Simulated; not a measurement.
A series of calculations on CH$_{7}$PSeSi

**1. Relaxation**

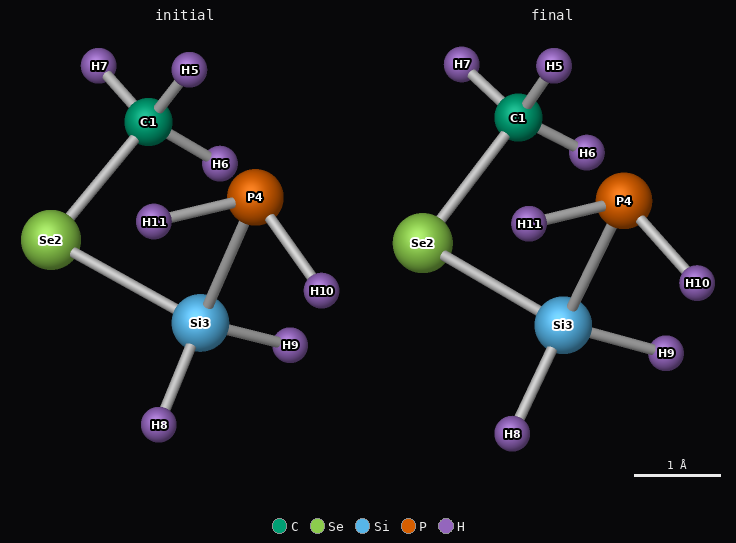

The structure of CH₇PSeSi before (left) and after (right) a relaxation, at one scale.

A ball-and-stick model, seen from a free direction.

The run was meant to prepare an end point of a later path (inversion) calculation, from a guessed geometry; whether the relaxed structure still is that end point isn't judged here.

All numbers below come from an electronic-structure code, RKS PBE-D4/def2-mTZVP.

The input:
```yaml
crystal:
  periodic: [false, false, false]
  atoms:
    - { symbol: C, position_ang: [0.3362, 1.959, 0.3521] }
    - { symbol: Se, position_ang: [-0.1361, 0.6807, 1.707] }
    - { symbol: Si, position_ang: [-0.8378, -0.8442, 0.1354] }
    - { symbol: P, position_ang: [1.0098, -1.5096, -1.033] }
    - { symbol: H, position_ang: [1.0869, 1.6106, -0.3456] }
    - { symbol: H, position_ang: [-0.6202, 2.2514, -0.2559] }
    - { symbol: H, position_ang: [0.6725, 2.9346, 0.8341] }
    - { symbol: H, position_ang: [-1.3667, -1.985, 0.8242] }
    - { symbol: H, position_ang: [-1.7958, -0.219, -0.7034] }
    - { symbol: H, position_ang: [0.2284, -2.6475, -1.583] }
    - { symbol: H, position_ang: [1.4882, -2.288, 0.0888] }
basis:
  gaussian: { orbitals: def2-mTZVP }
hamiltonian:
  xc: pbe
  dispersion: d4
relax:
  f_tol: 0.015
  max_steps: 40
```

Launched with:
```bash
dft run input.yaml --threads 2 --pin off --max-ram 3072MiB --backend cpu --events-out ev --progress --plain --runs-dir out
```

> What changed between the two?

After 6 geometry steps the energy has fallen by 31.2 kJ/mol. Largest force component: 2.5 eV/Å at the start, 0.01 eV/Å at the end. The atom that moves furthest after the best rigid fit is H8 (0.21 Å). Largest moves by element: H 0.21 Å, C 0.12 Å, Se 0.10 Å, Si 0.08 Å, P 0.05 Å. Near-neighbour distances that change, for instance: Si3–H9 1.419 → 1.500 Å, C1–H6 1.170 → 1.095 Å, Si3–H8 1.434 → 1.497 Å, C1–Se2 1.922 → 1.983 Å. Among the angles between lasting bonds that change: P4–Si3–H8 108.2° → 114.5°, P4–Si3–H9 111.8° → 106.5°, H6–C1–H7 104.3° → 109.6°.

**2. Relaxation**

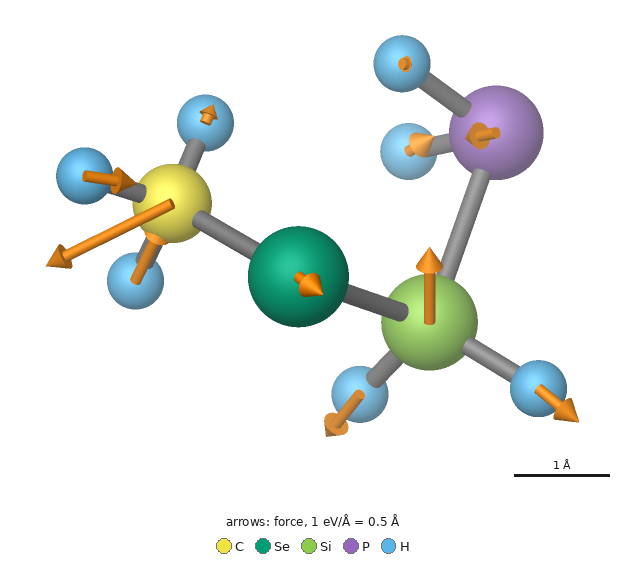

Starting geometry of CH$_{7}$PSeSi with the computed forces as orange arrows. A ball-and-stick model, seen at a tilt.

The run was meant to prepare an end point of a later path (inversion) calculation, from a guessed geometry; whether the relaxed structure still is that end point isn't judged here.

Level of theory: RKS PBE-D4/def2-mTZVP.

Input
```yaml
crystal:
  periodic: [false, false, false]
  atoms:
    - { symbol: C, position_ang: [0.3362, 1.959, 0.3521] }
    - { symbol: Se, position_ang: [-0.1361, 0.6807, 1.707] }
    - { symbol: Si, position_ang: [-0.8378, -0.8442, 0.1354] }
    - { symbol: P, position_ang: [1.0098, -1.5096, -1.033] }
    - { symbol: H, position_ang: [1.0869, 1.6106, -0.3456] }
    - { symbol: H, position_ang: [-0.6202, 2.2514, -0.2559] }
    - { symbol: H, position_ang: [0.6725, 2.9346, 0.8341] }
    - { symbol: H, position_ang: [-1.3667, -1.985, 0.8242] }
    - { symbol: H, position_ang: [-1.7958, -0.219, -0.7034] }
    - { symbol: H, position_ang: [0.55716, -0.68308, -2.18186] }
    - { symbol: H, position_ang: [1.79884, -0.43185, -0.47706] }
basis:
  gaussian: { orbitals: def2-mTZVP }
hamiltonian:
  xc: pbe
  dispersion: d4
relax:
  f_tol: 0.015
  max_steps: 40
```

Command:
```bash
dft run input.yaml --threads 2 --pin off --max-ram 3072MiB --backend cpu --events-out ev --progress --plain --runs-dir out
```

**Is this structure relaxed? If not, where do the atoms go?**

It isn't relaxed: the largest force vector, on C1, is 3.12 eV/Å. The final displacements have little in common with the starting forces (cosine between the two patterns 0.16). The largest move after the best rigid fit is that of H11, 1.11 Å. By element the largest moves are H 1.11 Å, P 0.47 Å, C 0.25 Å, Se 0.12 Å, Si 0.05 Å. Near-neighbour distances that change, for instance: Si3–H9 1.419 → 1.500 Å, C1–H6 1.170 → 1.096 Å, Si3–H8 1.434 → 1.496 Å, C1–Se2 1.922 → 1.981 Å. Among the angles between lasting bonds that change: Se2–Si3–P4 107.2° → 117.8°, P4–Si3–H9 111.8° → 105.7°, Si3–P4–H10 89.3° → 94.6°. Among other motions, groups turn about Si3–P4 by about 55°. The energy falls by 0.423 eV in 11 accepted moves (12 points after the start). The largest force component goes from 2.5 to 0.015 eV/Å. The line search rejected the trial step at point 9 of the run, counted from 0.

**3. Path**

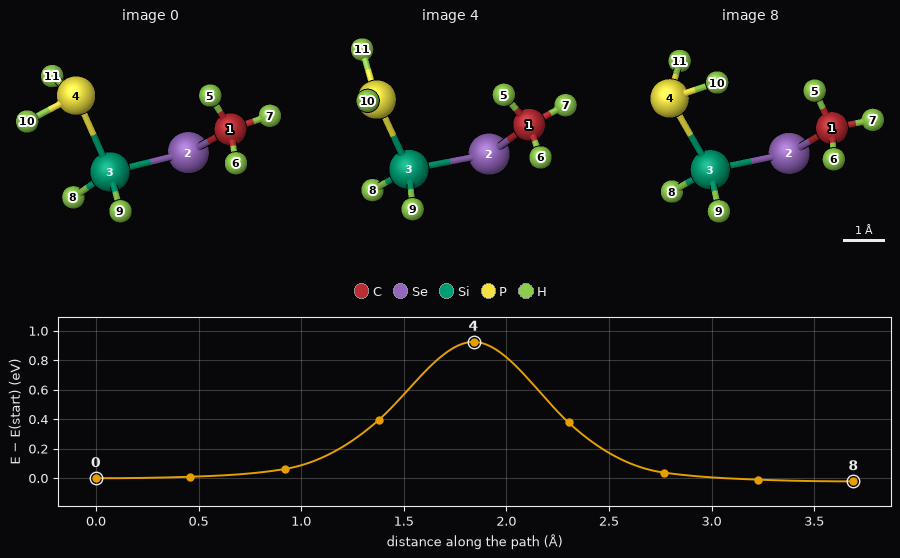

A nudged-elastic-band calculation for CH7PSeSi. Images are numbered from 0 (start) to 8 (end). A ball-and-stick model, seen at a tilt.

The calculation used an electronic-structure code, RKS PBE-D4/def2-mTZVP.

Input file:
```yaml
crystal:
  periodic: [false, false, false]
  atoms:
    - { symbol: C, position_ang: [0.319763, 2.076989, 0.330491] }
    - { symbol: Se, position_ang: [-0.222668, 0.733393, 1.683876] }
    - { symbol: Si, position_ang: [-0.817662, -0.901791, 0.192585] }
    - { symbol: P, position_ang: [0.990629, -1.557664, -1.032924] }
    - { symbol: H, position_ang: [1.110623, 1.678224, -0.313256] }
    - { symbol: H, position_ang: [-0.546191, 2.380487, -0.267337] }
    - { symbol: H, position_ang: [0.702923, 2.940223, 0.88611] }
    - { symbol: H, position_ang: [-1.435091, -1.987388, 1.018687] }
    - { symbol: H, position_ang: [-1.83091, -0.384424, -0.785755] }
    - { symbol: H, position_ang: [0.28904, -2.625837, -1.692902] }
    - { symbol: H, position_ang: [1.504943, -2.409211, 0.001123] }
basis:
  gaussian: { orbitals: def2-mTZVP }
hamiltonian:
  xc: pbe
  dispersion: d4
neb:
  order_check: false
  images: 7
  f_tol: 0.05
  max_iterations: 60
  initial_path: idpp
  final_atoms:
    - { symbol: C, position_ang: [0.40681641, 1.83766735, 0.1944447] }
    - { symbol: Se, position_ang: [-0.25364689, 0.66956988, 1.65238103] }
    - { symbol: Si, position_ang: [-1.01837166, -1.03066913, 0.31082095] }
    - { symbol: P, position_ang: [0.49857834, -2.11206191, -0.99914055] }
    - { symbol: H, position_ang: [1.22667537, 1.34975638, -0.34350136] }
    - { symbol: H, position_ang: [-0.40583987, 2.0937127, -0.49421577] }
    - { symbol: H, position_ang: [0.77913906, 2.75043504, 0.67205606] }
    - { symbol: H, position_ang: [-1.61611533, -2.02830132, 1.25224901] }
    - { symbol: H, position_ang: [-2.08122269, -0.53556308, -0.62496364] }
    - { symbol: H, position_ang: [1.00442047, -0.91105798, -1.60369314] }
    - { symbol: H, position_ang: [1.52496579, -2.14048693, 0.00426073] }
```

Launched with:
```bash
dft run input.yaml --threads 2 --pin off --max-ram 3072MiB --backend cpu --events-out ev --progress --plain --runs-dir out
```

### What happens along the path, and what is the barrier?

The highest point, image 4, lies 0.93 eV above the start and 0.95 eV above the end; the end is at −0.02 eV relative to the start. The motion is an umbrella inversion at P4. No bond forms or breaks between the ends. Bond angles that change up to the highest image, for instance: Si3–P4–H11 93.9° → 126.1°, Si3–P4–H10 94.2° → 122.0°. The band is converged. At the top, the vibrational analysis gives one imaginary mode (657i cm⁻¹), as a transition state must have.

Wall time of the runs: PBE-D4/def2-mTZVP relaxation (2 runs, 11 atoms), 24 to 41 s each; PBE-D4/def2-mTZVP vibrational analysis, 1.9 min; PBE-D4/def2-mTZVP path search (11 atoms), 2.9 min. They ran on 2 threads of Arm Neoverse V1. This isn't a like-for-like benchmark. The hosts were shared with other jobs. The program was a development build.
